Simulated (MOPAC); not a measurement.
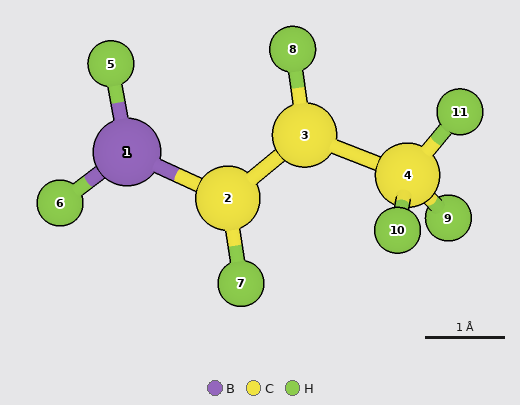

*The input geometry (ball-and-stick view, seen at a tilt; atoms are numbered from 1 in the order of the input).*

Bond lengths as drawn: B–C 1.48 Å, B–H 1.14 Å, C–C 1.35 to 1.48 Å and C–H 1.10 Å.

# Excited-state calculation of C$_{3}$H$_{7}$B (part 1 of 2)

C$_{3}$H$_{7}$B, computed with INDO/S, RHF (MOPAC 23.2.5).

The geometry was optimised with PM3.

### The input (calc.mop)
```
INDO 1SCF CIS MAXCI=300 WRTCI=5 C.I.=20 THREADS=1 AUX(PRECISION=6)
C3H7B excited
BC=CC
B -0.592612 1 1.961035 1 0.403079 1
C -0.141136 1 0.566206 1 0.596718 1
C 0.043639 1 -0.228673 1 -0.473412 1
C 0.491942 1 -1.634035 1 -0.362185 1
H -0.800283 1 2.402909 1 -0.627216 1
H -0.756351 1 2.665672 1 1.283504 1
H 0.045353 1 0.170312 1 1.601192 1
H -0.137600 1 0.152993 1 -1.488721 1
H -0.212134 1 -2.225339 1 0.239921 1
H 1.472608 1 -1.696690 1 0.130152 1
H 0.581312 1 -2.122068 1 -1.340784 1
```

Command:
```bash
mopac calc.mop
```

### What the program printed
```
MOPAC v23.2.5
INDO CALCULATION RESULTS

 *  INDO       - The INDO Hamiltonian to be used
 *  MAXCI =  300 maximum CI states computed
 *  WRTCI =    5 maximum CI states printed
 *  CIS        - C.I. USES 1 ELECTRON EXCITATIONS ONLY
 *  C.I.=20    - 20 M.O.S TO BE USED IN C.I.
 *  1SCF       - DO 1 SCF AND THEN STOP
 *  THREADS=1  - MULTI-THREADING NOT USED
 *  AUX        - OUTPUT AUXILIARY INFORMATION
 *  WARNING: Specified print options may not behave as expected with INDO
INDO 1SCF CIS MAXCI=300 WRTCI=5 C.I.=20 THREADS=1 AUX(PRECISION=6)
 C3H7B excited
 BC=CC
   ATOM   CHEMICAL          X               Y               Z
  NUMBER   SYMBOL      (ANGSTROMS)     (ANGSTROMS)     (ANGSTROMS)

     1       B         -0.59261200  *   1.96103500  *   0.40307900  *
     2       C         -0.14113600  *   0.56620600  *   0.59671800  *
     3       C          0.04363900  *  -0.22867300  *  -0.47341200  *
     4       C          0.49194200  *  -1.63403500  *  -0.36218500  *
     5       H         -0.80028300  *   2.40290900  *  -0.62721600  *
     6       H         -0.75635100  *   2.66567200  *   1.28350400  *
     7       H          0.04535300  *   0.17031200  *   1.60119200  *
     8       H         -0.13760000  *   0.15299300  *  -1.48872100  *
     9       H         -0.21213400  *  -2.22533900  *   0.23992100  *
    10       H          1.47260800  *  -1.69669000  *   0.13015200  *
    11       H          0.58131200  *  -2.12206800  *  -1.34078400  *

          CARTESIAN COORDINATES

    NO.       ATOM           X           Y           Z

     1         B         -0.5926      1.9610      0.4031
     2         C         -0.1411      0.5662      0.5967
     3         C          0.0436     -0.2287     -0.4734
     4         C          0.4919     -1.6340     -0.3622
     5         H         -0.8003      2.4029     -0.6272
     6         H         -0.7564      2.6657      1.2835
     7         H          0.0454      0.1703      1.6012
     8         H         -0.1376      0.1530     -1.4887
     9         H         -0.2121     -2.2253      0.2399
    10         H          1.4726     -1.6967      0.1302
    11         H          0.5813     -2.1221     -1.3408

           Empirical Formula: C3 H7 B  =    11 atoms

      MOLECULAR POINT GROUP   :   Cs

      RHF CALCULATION, NO. OF DOUBLY OCCUPIED LEVELS = 11

 Summary of symmetry occupancy in each shell:

 SHELL
    1   11
    v   12
 TOTAL  23

                     MOLECULAR ORBITALS

    ROOT NO.    1           2           3           4           5           6

           -38.94327   -31.08898   -23.65309   -21.91361   -17.82228   -17.24100

  S  B   1   0.14967    -0.29016    -0.21173     0.51794    -0.10646     0.23891
 PX  B   1   0.03244    -0.04731    -0.01600    -0.02599     0.04153    -0.10183
 PY  B   1  -0.10630     0.15140     0.02106     0.07396    -0.17809     0.29810
 PZ  B   1  -0.01673     0.00611    -0.14941    -0.04147    -0.22651    -0.12050

  S  C   2   0.42315    -0.48127    -0.26850    -0.10679     0.04102    -0.20218
 PX  C   2   0.02812     0.02155     0.00581    -0.11968    -0.02867     0.02876
 PY  C   2  -0.11069    -0.05625    -0.08043     0.36901     0.01436    -0.13602
 PZ  C   2  -0.10958     0.06309    -0.31895    -0.05571    -0.38818    -0.21932

  S  C   3   0.56556    -0.09667     0.43446    -0.08875    -0.09535     0.08144
 PX  C   3   0.01779     0.09583    -0.03823    -0.04297    -0.13019     0.06200
 PY  C   3  -0.03781    -0.32948     0.07005     0.07451     0.44629    -0.15291
 PZ  C   3   0.09736    -0.12736    -0.26746    -0.31997     0.17282     0.24160

  S  C   4   0.46727     0.50464    -0.16930     0.09070     0.03689     0.01063
 PX  C   4  -0.03828     0.01534    -0.07896     0.05169     0.14830    -0.05497
 PY  C   4   0.12504    -0.05602     0.22188    -0.20300    -0.43232     0.24856
 PZ  C   4   0.01669    -0.03752    -0.15300    -0.19885     0.21267     0.39929

  S  H   5   0.05865    -0.11887    -0.01808     0.34732     0.03644     0.32046

  S  H   6   0.03395    -0.09665    -0.17641     0.30509    -0.27458     0.21707

  S  H   7   0.17593    -0.18399    -0.32279    -0.19880    -0.26182    -0.22107

  S  H   8   0.21274    -0.05659     0.40727     0.19769    -0.03517    -0.17933

  S  H   9   0.20096     0.23700    -0.19158     0.01494     0.21641     0.10781

  S  H  10   0.20081     0.23722    -0.19081     0.01606     0.21494     0.10400

  S  H  11   0.18036     0.27508    -0.05482     0.23826     0.02040    -0.38858

    ROOT NO.    7           8           9          10          11          12

           -16.94497   -13.95074   -12.41520   -11.81181    -9.87580    -0.20830

  S  B   1   0.00036    -0.03652     0.05373     0.09585     0.00049     0.00028
 PX  B   1   0.03713     0.03568     0.08503     0.12433     0.28315     0.68912
 PY  B   1   0.01217    -0.07290    -0.16035    -0.44715     0.08804     0.21690
 PZ  B   1  -0.00244     0.19103     0.50616    -0.22791    -0.02071    -0.04568

  S  C   2  -0.00029    -0.05523     0.03400     0.08965     0.00020    -0.00015
 PX  C   2   0.13178    -0.03256    -0.08839    -0.14983     0.67023     0.24561
 PY  C   2   0.04131     0.14794     0.22453     0.47120     0.21224     0.07730
 PZ  C   2  -0.00874     0.21948    -0.31898     0.02131    -0.04068    -0.01472

  S  C   3   0.00010     0.01850     0.07299    -0.08608    -0.00067    -0.00035
 PX  C   3   0.26774    -0.04585     0.01900     0.09868     0.54991    -0.59588
 PY  C   3   0.08430     0.06465    -0.02749    -0.32964     0.17154    -0.18739
 PZ  C   3  -0.01578    -0.42652     0.15660    -0.04935    -0.03341     0.03605

  S  C   4   0.00002    -0.03209     0.03391     0.09427     0.00043     0.00022
 PX  C   4   0.64798     0.04658    -0.02258    -0.08568    -0.17436     0.03800
 PY  C   4   0.20360    -0.05835     0.06562     0.28683    -0.05376     0.01225
 PZ  C   4  -0.03841     0.47146    -0.02053     0.05897     0.01070    -0.00232

  S  H   5   0.00031    -0.19393    -0.49780     0.08938     0.00185     0.00011

  S  H   6   0.00044     0.07262     0.32062    -0.41545    -0.00241    -0.00036

  S  H   7  -0.00057     0.11749    -0.36736    -0.13345     0.00021     0.00068

  S  H   8  -0.00022     0.38765    -0.15213    -0.13546    -0.00047    -0.00006

  S  H   9  -0.46612     0.22935    -0.01930    -0.01343     0.15663    -0.09036

  S  H  10   0.46925     0.22575    -0.02013    -0.01271    -0.15761     0.09069

  S  H  11  -0.00299    -0.39177    -0.00347    -0.15227     0.00040    -0.00053

    ROOT NO.   13          14          15          16          17          18

             2.31700     2.46913     3.49181     4.43197     5.44767     6.15798

  S  B   1  -0.00476     0.65087     0.21200    -0.10938     0.06747     0.00222
 PX  B   1  -0.59153     0.00625    -0.03309     0.06707    -0.11898     0.04281
 PY  B   1  -0.18599    -0.03575     0.09383    -0.21308     0.39153     0.01983
 PZ  B   1   0.03933    -0.00494    -0.03445    -0.00233     0.05866     0.74021

  S  C   2   0.00237    -0.39269     0.12279    -0.33415     0.37452    -0.07520
 PX  C   2   0.61439     0.05527     0.05846    -0.03813     0.01645     0.00359
 PY  C   2   0.19496    -0.15394    -0.20302     0.11905    -0.00548    -0.02972
 PZ  C   2  -0.03801     0.03896    -0.10213    -0.00565     0.24353    -0.08487

  S  C   3  -0.00023     0.19183    -0.48920     0.26113     0.23938    -0.02219
 PX  C   3  -0.41367    -0.01299    -0.02889    -0.07140    -0.01748     0.00560
 PY  C   3  -0.13023     0.04103     0.10412     0.22024    -0.00336    -0.00209
 PZ  C   3   0.02468     0.04583     0.07318    -0.04112    -0.30658     0.08027

  S  C   4   0.00030    -0.12117     0.49648     0.43585     0.12273     0.01262
 PX  C   4  -0.00420     0.01905    -0.03708     0.06333     0.07278     0.00847
 PY  C   4  -0.00131    -0.05891     0.11946    -0.19996    -0.23769    -0.01695
 PZ  C   4   0.00029     0.00937     0.00541     0.00688    -0.02904     0.04844

  S  H   5   0.00320    -0.37783    -0.20087     0.12128    -0.08291     0.48078

  S  H   6   0.00229    -0.37163    -0.11802     0.16273    -0.26831    -0.42489

  S  H   7  -0.00131     0.18381    -0.06563     0.28959    -0.37893     0.03487

  S  H   8   0.00001    -0.10246     0.37033    -0.28807    -0.33984     0.09833

  S  H   9  -0.06414     0.03635    -0.24143    -0.28078    -0.09191    -0.03624

  S  H  10   0.06436     0.03732    -0.24120    -0.28101    -0.09229    -0.03618

  S  H  11  -0.00066     0.07297    -0.20767    -0.29577    -0.20113     0.03277

    ROOT NO.   19          20          21          22          23

             6.71349     6.74184     8.19661     8.45762    11.59581

  S  B   1  -0.00001    -0.00272    -0.09187    -0.00554    -0.06990
 PX  B   1  -0.00538     0.00487    -0.16016     0.00402    -0.07772
 PY  B   1  -0.00170    -0.02423     0.49733    -0.02500     0.24708
 PZ  B   1   0.00006    -0.04312    -0.05355    -0.06170     0.00123

  S  C   2   0.00019     0.03136     0.05859    -0.06369    -0.12519
 PX  C   2   0.03643     0.00627    -0.16846    -0.01976    -0.09320
 PY  C   2   0.01149    -0.00878     0.44980     0.12051     0.37566
 PZ  C   2  -0.00204     0.05946    -0.43494     0.29540     0.41007

  S  C   3   0.00020     0.03736     0.01048     0.18578     0.08506
 PX  C   3  -0.08422     0.00321     0.05173     0.13497    -0.13958
 PY  C   3  -0.02667    -0.02503    -0.15603    -0.32977     0.50924
 PZ  C   3   0.00483    -0.08088     0.04396     0.51836     0.33648

  S  C   4  -0.00009     0.00333    -0.02230    -0.05043     0.09029
 PX  C   4   0.67504     0.03203     0.03450     0.14237    -0.11545
 PY  C   4   0.21204     0.02734    -0.09739    -0.45122     0.36651
 PZ  C   4  -0.03905     0.70267     0.06456     0.01087    -0.00571

  S  H   5  -0.00016    -0.01486    -0.16215    -0.01273    -0.03898

  S  H   6   0.00015     0.03251    -0.14991     0.02240    -0.08386

  S  H   7  -0.00036    -0.07539     0.43910    -0.17745    -0.10368

  S  H   8  -0.00019    -0.03405     0.05164     0.39865     0.05385

  S  H   9   0.49221    -0.30141    -0.04254    -0.11935     0.05878

  S  H  10  -0.49621    -0.29450    -0.04226    -0.11922     0.05889

  S  H  11   0.00393     0.55054     0.01221    -0.11423     0.10081

 Reference determinate nber   1 is ALPHA 1 -  11
 SINGLE excitations FROM orbs   2 to  11 INTO orbs  12 to  21

 CI excitations=  101:        =101
 The lowest  101 spin-adapted configurations of multiplicity=  1
     sym   eV   cm**-1 -dets- dipole oscilator X FRAG ....Excitations named from first reference determinate
                       tot  #  Debye  strength

   1      0.000      0.  1  1  2.4784 0.000000 0  0 (    )->(       )
   2      6.052  48814.  1  1  2.2854 0.006229 1  1 (  10)->(  12   )
   3      6.124  49390.  1  1  5.9547 0.668655 1  1 (  11)->(  12   )
   4      6.709  54112.  1  1  0.9599 0.000013 1  1 (   9)->(  12   )
   5      7.349  59275.  1  1  9.6199 0.001663 1  1 (  11)->(  14   )
   6      8.117  65464.  1  1  2.4705 0.001330 1  1 (  11)->(  15   )
   7      8.305  66988.  1  1  2.2945 0.000098 1  1 (  10)->(  13   )
   8      8.381  67599.  1  1  6.0810 0.143156 1  1 (  11)->(  13   )
   9      8.833  71242.  1  1 11.1639 0.000103 1  1 (   8)->(  12   )
  10      8.964  72297.  1  1  0.8483 0.001111 1  1 (   9)->(  13   )
  11      9.156  73847.  1  1  1.9468 0.000535 1  1 (  11)->(  16   )
  12      9.759  78715.  1  1  3.4891 0.079479 1  1 (  11)->(  17   )
  13      9.847  79419.  1  1  5.8278 0.071313 1  1 (  10)->(  14   )
  14     10.208  82337.  1  1  2.9592 0.056044 1  1 (   9)->(  14   )
  15     10.946  88285.  1  1  5.7507 0.027844 1  1 (  10)->(  15   )
  16     11.283  91006.  1  1 11.9197 0.000922 1  1 (  11)->(  18   )
  17     11.446  92320.  1  1 11.5756 0.000703 1  1 (   8)->(  13   )
  18     11.782  95028.  1  1  8.4412 0.004530 1  1 (   9)->(  15   )
  19     11.804  95203.  1  1  5.7408 0.048489 1  1 (  10)->(  16   )
  20     11.831  95424.  1  1  6.4197 0.000821 1  1 (  11)->(  21   )
  21     12.021  96952.  1  1  8.1894 0.022129 1  1 (  11)->(  20   )
  22     12.098  97581.  1  1  6.6468 0.010470 1  1 (   6)->(  12   )
  23     12.110  97673.  1  1  7.7519 0.040094 1  1 (  11)->(  19   )
  24     12.365  99733.  1  1  8.1044 0.001144 1  1 (   5)->(  12   )
  25     12.408 100077.  1  1 14.9521 0.003050 1  1 (   8)->(  14   )
  26     12.470 100576.  1  1  0.4006 0.024548 1  1 (  10)->(  17   )
  27     12.588 101531.  1  1  3.5778 0.073768 1  1 (   8)->(  15   )
  28     12.742 102775.  1  1  8.6078 0.013826 1  1 (   9)->(  16   )
  29     12.850 103642.  1  1 15.3037 0.056560 1  1 (   7)->(  12   )
  30     12.993 104799.  1  1  8.1464 0.185069 1  1 (  10)->(  18   )
  31     13.169 106214.  1  1  3.2366 0.065325 1  1 (   9)->(  17   )
  32     13.517 109026.  1  1  4.0185 0.014703 1  1 (   8)->(  16   )
  33     13.780 111146.  1  1  5.2601 0.186868 1  1 (   9)->(  18   )
  34     14.318 115483.  1  1 11.5171 0.005701 1  1 (  10)->(  19   )
  35     14.465 116670.  1  1 11.9676 0.062955 1  1 (  10)->(  20   )
  36     14.586 117647.  1  1  7.0104 0.059900 1  1 (   6)->(  13   )
  37     14.783 119234.  1  1  8.2022 0.023454 1  1 (   5)->(  13   )
  38     14.868 119921.  1  1  9.0726 0.085684 1  1 (   8)->(  17   )
  39     15.090 121708.  1  1  4.4120 0.117869 1  1 (   8)->(  19   )
  40     15.201 122603.  1  1  2.9950 0.030351 1  1 (  10)->(  21   )
  41     15.243 122946.  1  1  8.0695 0.022919 1  1 (   7)->(  15   )
  42     15.307 123458.  1  1 15.4242 0.055487 1  1 (   7)->(  13   )
  43     15.483 124882.  1  1 10.4217 0.001413 1  1 (   6)->(  14   )
  44     15.663 126329.  1  1 14.4026 0.001843 1  1 (   9)->(  19   )
  45     15.735 126909.  1  1  2.2829 0.249732 1  1 (   9)->(  21   )
  46     15.755 127071.  1  1 14.8048 0.005985 1  1 (   9)->(  20   )
  47     15.853 127867.  1  1 18.9810 0.000120 1  1 (   7)->(  14   )
  48     15.937 128540.  1  1 11.7572 0.000554 1  1 (   5)->(  14   )
  49     15.953 128671.  1  1  3.3352 0.140709 1  1 (   8)->(  20   )
  50     16.079 129685.  1  1  1.0312 0.021014 1  1 (   6)->(  15   )
  51     16.266 131191.  1  1  7.4311 0.019507 1  1 (   7)->(  16   )
```

Run time: the MOPAC run behind this (11 atoms in its input) needed 0.04 s of wall time on one thread of Intel Xeon 6975P-C (Granite Rapids). The host was shared with other jobs, which can slow a run.
